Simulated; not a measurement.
# Free surface of liquid mixture of vinylene carbonate and H₂O at 300 K: density of states

Free surface of liquid mixture of vinylene carbonate and H₂O at 300 K. The cell, 137 atoms, is a snapshot of molecular dynamics with a classical force field. A PBE calculation by the program (a plane-wave cutoff of 420 eV and the Γ point alone). The curves show what each element contributes.

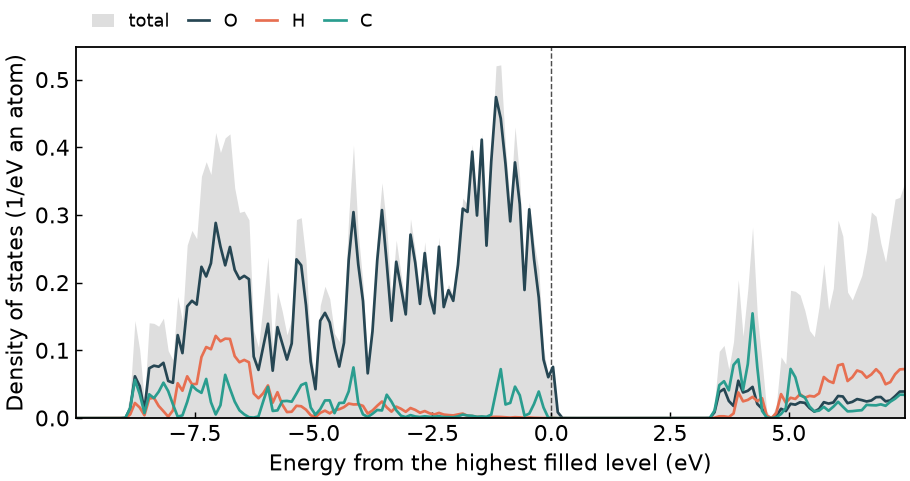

The gap between the highest filled and the lowest empty level is 3.5 eV. Only the Γ point was run; other k-points may narrow this a little. The uppermost 1.5 eV of filled states are almost all O p. In the first eV above the gap, C p has the largest share (about 45 %). The coloured curves come from projections on atomic orbitals, which miss part of the empty states. PBE as a rule gives too small a gap. This cell is one sample of the disorder; single levels at the edges of the gap, and with them its width, differ from sample to sample.

Cost of the run (SCF and DOS, PBE+D4, H78C12O47, 137 atoms, k-mesh 1×1×1, cutoff 420 eV): 13 s of wall time on 8 threads of Intel Xeon Platinum 8488C (Sapphire Rapids), shared host.
